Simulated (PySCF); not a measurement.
The calculation's input:

```
{"job": {"kind": "nmr", "xc": "PBE0", "basis": "pcSseg-1"}, "charge": 0, "multiplicity": 1}
C     -3.231988     1.175369     0.629657
Si    -2.170385    -0.343733     1.001571
N     -0.738467    -0.382372    -0.008938
Si    -0.718429     0.518282    -1.509934
Si     0.467552    -1.573209     0.389347
C      2.203960    -0.986651    -0.118144
C      2.509851     0.424163     0.390615
C      3.813374     0.847780    -0.046957
N      4.853856     1.152755    -0.411644
H     -3.589639     1.177664    -0.394837
H     -4.100104     1.188774     1.281105
H     -2.685102     2.098957     0.790924
H     -1.711749    -0.301547     2.393865
H     -2.935460    -1.575486     0.764230
H     -0.679809     1.945925    -1.173801
H      0.475646     0.144620    -2.263527
H     -1.910209     0.205003    -2.300242
H      0.185550    -2.850904    -0.274894
H      0.448471    -1.729088     1.847048
H      2.318654    -1.007359    -1.201677
H      2.944116    -1.680552     0.281814
H      1.765735     1.128114     0.006858
H      2.479825     0.450477     1.483512
```

Run with:

```sh
OMP_NUM_THREADS=1 python probes_run.py task.json out
```

Geometry: GFN2-xTB.

The calculation used PBE0/pcSseg-1, SCF density, gas phase, non-relativistic in PySCF 2.14.0.

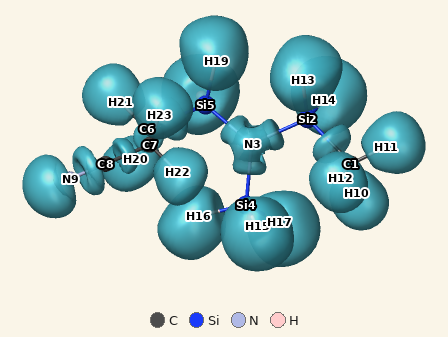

C$_{4}$H$_{14}$N$_{2}$Si$_{3}$ (SMILES C[SiH2]N([SiH3])[SiH2]CCC#N). Isosurface of the electron localisation function at 0.8 (cyan), seen at a tilt. Only the valence region is drawn (cores and ρ < 0.01 e/Å³ removed).

> What do the ELF domains correspond to?

At this value the surface marks out two regions between bonded C–C atoms (shared pairs), one region between bonded C–N atoms (shared pairs), two regions between bonded C–Si atoms (shared pairs), 14 regions around hydrogen nuclei, one region on N in which the atom's valence shell and bonds are merged and one lobe on N, pointing away from the bonds (lone pairs). Along the contacts the grid gives the following. C–N (1.14 Å): the ELF peaks at about 0.85 between the atoms (a multiple bond). C–C (1.44 Å): the ELF peaks at about 0.95 between the atoms: a covalent bond.

Run time: a run of the PBE0/pcSseg-1 NMR shielding calculation behind this (23 atoms in its input) took 1.9 min on one thread of Intel Xeon, with a peak memory of 1.1 GiB. The host was shared with other jobs, which can slow a run.
